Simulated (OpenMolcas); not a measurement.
# C4H9Cl (1-chlorobutane) at APF/def2-SV(P)

What is the vertical ionisation energy of C4H9Cl (1-chlorobutane) at APF/def2-SV(P)? 

The calculation is run with OpenMolcas 26.06.

### 1 The system as given

C4H9Cl: 14 atoms, total charge 0, spin state singlet. SMILES: `CCCCCl`. Geometry: relaxed at PBE0-D4/def2-TZVP. This is one conformer, not always the lowest.

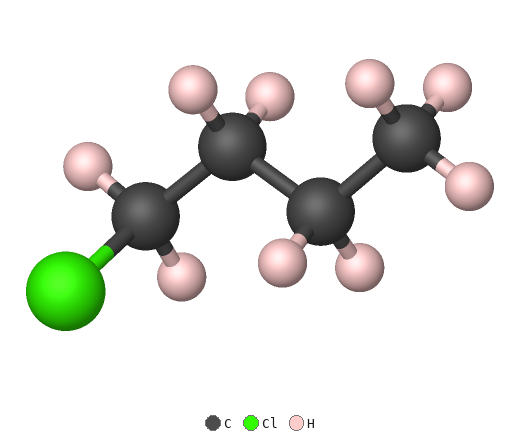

The structure, seen from a chosen angle (carbon dark grey, chlorine green, hydrogen pink).

### 2 A single-point energy at APF/def2-SV(P)

The input, job.inp:

```
* C4H9Cl Kohn-Sham DFT

&GATEWAY
  BasLib
  $CurrDir
  Coord
  14
  angstrom
  C       -1.524400       0.759500       0.972100
  C       -0.619100       0.408500      -0.195200
  C        0.553200      -0.463500       0.220100
  C        1.473800      -0.851500      -0.912800
  Cl       2.323200       0.561500      -1.610000
  H       -1.939800      -0.138700       1.438100
  H       -0.976300       1.307300       1.743600
  H       -2.360800       1.385100       0.653500
  H       -0.238300       1.323100      -0.658700
  H       -1.195700      -0.111200      -0.969500
  H        1.135500       0.036600       1.001100
  H        0.177600      -1.396000       0.661200
  H        0.925600      -1.313600      -1.734800
  H        2.252500      -1.536300      -0.579900
  Basis
  def2-SVP
  Group
  NoSym

&SEWARD

&SCF
  KSDFT
  HYB_GGA_XC_APF
  PrOrbitals
  1 1
```

The basis set def2-SV(P) is read from a file made from the Basis Set Exchange's data (not shown).

The run is started by

```
$ export MOLCAS_MEM=1860
$ pymolcas job.inp > job.log
```

Standard output:

```text
--- Start Module: gateway ---
[...]
--- Stop Module: gateway /rc=_RC_ALL_IS_WELL_ ---
--- Start Module: seward ---
[...]
      Basis functions           92
--- Stop Module: seward /rc=_RC_ALL_IS_WELL_ ---
[...]
--- Start Module: scf ---
[...]
       Convergence after  11 Iterations
[...]
::    Total KS-DFT energy                            -617.5312155066
[...]
      Total spin, S                                     0.0000000000
[...]
      Total electronic charge=   50.000000
      Total            charge=   -0.000000
[...]
      Dipole Moment (debye):
      Origin of the operator (angstrom)=    0.8432    0.1893   -0.5837
                   X= -1.0234E+00               Y= -1.3546E+00               Z=  8.3935E-01           Total=  1.8939E+00
      Quadrupole Moment (debye*angstrom):
[...]
--- Stop Module: scf /rc=_RC_ALL_IS_WELL_ ---
[...]
```

It took 23 s on 1 thread of Arm Neoverse N1, shared host; peak memory 0.51 GiB.

### 3 The doublet cation, same level

Edit job.inp of step 2 so:

```diff
@@ -1,6 +1,3 @@
-* C4H9Cl Kohn-Sham DFT
-
 &GATEWAY
-  BasLib
-  $CurrDir
+  BasLib=$CurrDir
   Coord
@@ -22,6 +19,4 @@
   H        2.252500      -1.536300      -0.579900
-  Basis
-  def2-SVP
-  Group
-  NoSym
+  Basis=def2-SVP
+  Group=NoSym
 
@@ -30,5 +25,6 @@
 &SCF
-  KSDFT
-  HYB_GGA_XC_APF
-  PrOrbitals
-  1 1
+  UHF
+  Charge=1
+  Spin=2
+  KSDFT=HYB_GGA_XC_APF
+  PrOrbitals=1 1
```

The basis set def2-SV(P) is read from a file made from the Basis Set Exchange's data (not shown).

The run is started by

```
$ export MOLCAS_MEM=1860
$ pymolcas job.inp > job.log
```

Standard output:

```text
--- Start Module: gateway ---
[...]
--- Stop Module: gateway /rc=_RC_ALL_IS_WELL_ ---
--- Start Module: seward ---
[...]
      Basis functions           92
--- Stop Module: seward /rc=_RC_ALL_IS_WELL_ ---
[...]
--- Start Module: scf ---
[...]
       Convergence after  27 Iterations
[...]
::    Total KS-DFT energy                            -617.1461081988
[...]
      Total spin, S                                     0.5011305426
[...]
      Total electronic charge=   49.000000
      Total            charge=    1.000000
[...]
      Dipole Moment (debye):
      Origin of the operator (angstrom)=    0.8432    0.1893   -0.5837
                   X= -4.4374E-01               Y= -1.5576E+00               Z=  4.3844E-01           Total=  1.6779E+00
      Center of Charge (angstrom)
[...]
--- Stop Module: scf /rc=_RC_ALL_IS_WELL_ ---
[...]
```

It took 69 s on 1 thread of Arm Neoverse N1, shared host; peak memory 0.51 GiB.

### 4 Outcome

Level: APF/def2-SV(P).

| quantity | value |
| --- | --- |
| singlet C4H9Cl: total energy | -617.53122 Eh |
| singlet C4H9Cl: dipole moment | 1.89 D |
| singlet C4H9Cl: HOMO energy | -7.97 eV |
| singlet C4H9Cl: LUMO energy | 1.44 eV |
| singlet C4H9Cl: HOMO–LUMO gap | 9.41 eV |
| doublet cation: total energy | -617.14611 Eh |
| doublet cation: HOMO energy (highest over α and β) | -14.28 eV |
| doublet cation: LUMO energy (lowest over α and β) | -12.75 eV |
| doublet cation: ⟨S²⟩ | 0.752 |
| vertical ionisation energy (to the doublet cation) | 10.479 eV |

Removing an electron at fixed nuclei costs 10.48 eV (242 kcal/mol). The negative HOMO energy of the first species, 7.97 eV, lies 2.51 eV below that difference. Mulliken charges (doublet cation) run from -0.33 on C1 to +0.28 on H14; they depend strongly on the basis.
